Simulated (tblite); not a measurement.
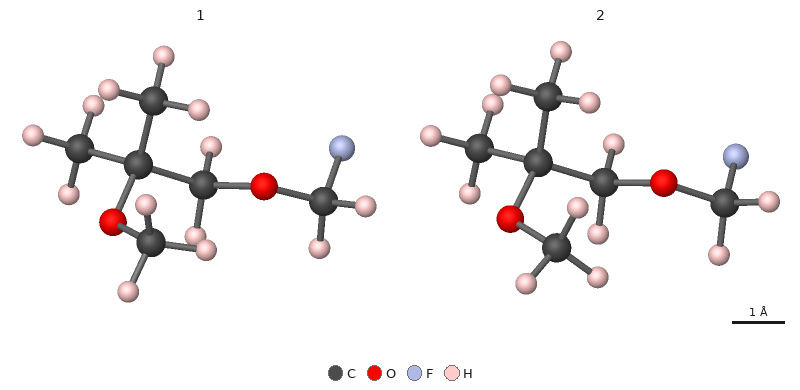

Two geometries of C6H13FO2, drawn at one scale. One is the start of a relaxation, the other its converged end. Style: ball-and-stick. Shown from a free direction.

Theory: GFN2-xTB geometry optimisation, gas phase (tblite). 

Which geometry has the lower energy?

Answer. Structure 1 is the relaxed one. Over 109 geometry steps the energy falls by 4.52 kcal/mol. The largest move after the best rigid fit is that of an H atom, 0.66 Å. Largest moves by element: H 0.66 Å, F 0.22 Å, C 0.18 Å, O 0.11 Å. Some distances before and after: C–O 1.425 → 1.360 Å, C–O 1.454 → 1.421 Å, C–F 1.348 → 1.380 Å, C–C 1.552 → 1.533 Å. Bond angles that change, for instance: F–C–H 109.8° → 105.4°, H–C–H 106.3° → 109.6°, O–C–F 108.5° → 111.5°.
